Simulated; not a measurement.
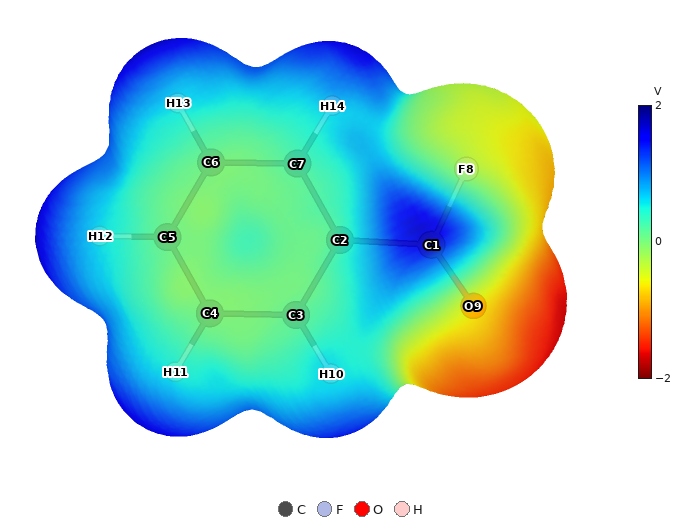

The picture shows: C₇H₅FO (SMILES O=C(F)c1ccccc1). The molecular electrostatic potential painted on the density surface at 0.004 e/bohr³, seen across its widest extent; red is negative and blue positive.

Geometry: PBE0-D3(BJ)/def2-SVP.

All numbers below come from isolated molecule in a Gaussian basis; Kohn-Sham density functional theory, functional PBE0.

| atom | x (Å) | y (Å) | z (Å) |
| --- | --- | --- | --- |
| C | 0.4484 | -1.2722 | -0.1853 |
| C | -0.0421 | -0.7126 | 1.0908 |
| C | 0.2413 | -1.4176 | 2.2672 |
| C | -0.2010 | -0.9276 | 3.4902 |
| C | -0.9246 | 0.2653 | 3.5417 |
| C | -1.2077 | 0.9687 | 2.3709 |
| C | -0.7680 | 0.4829 | 1.1431 |
| F | 0.1110 | -0.5112 | -1.2387 |
| O | 1.0719 | -2.2694 | -0.3407 |
| H | 0.8097 | -2.3473 | 2.1975 |
| H | 0.0178 | -1.4758 | 4.4091 |
| H | -1.2710 | 0.6500 | 4.5040 |
| H | -1.7745 | 1.9012 | 2.4157 |
| H | -0.9826 | 1.0236 | 0.2204 |

> Describe the electrostatic potential map.

The most negative region (about −1.7 V) lies over O9, the most positive (about +1.7 V) over C1, H11, H12 and H13. O9 is a likely acceptor of a hydrogen bond.

> How polar is the molecule by this calculation?

Its dipole moment is 3.97 D.

The run behind this (14 atoms in its input) took 6.9 s on 4 threads of Arm Neoverse V1. The command was `dft run input.yaml --threads 4 --pin off --max-ram 7830MiB --events-out events.jsonl --progress --plain --runs-dir runs`. The host was shared, and the program was a development build.
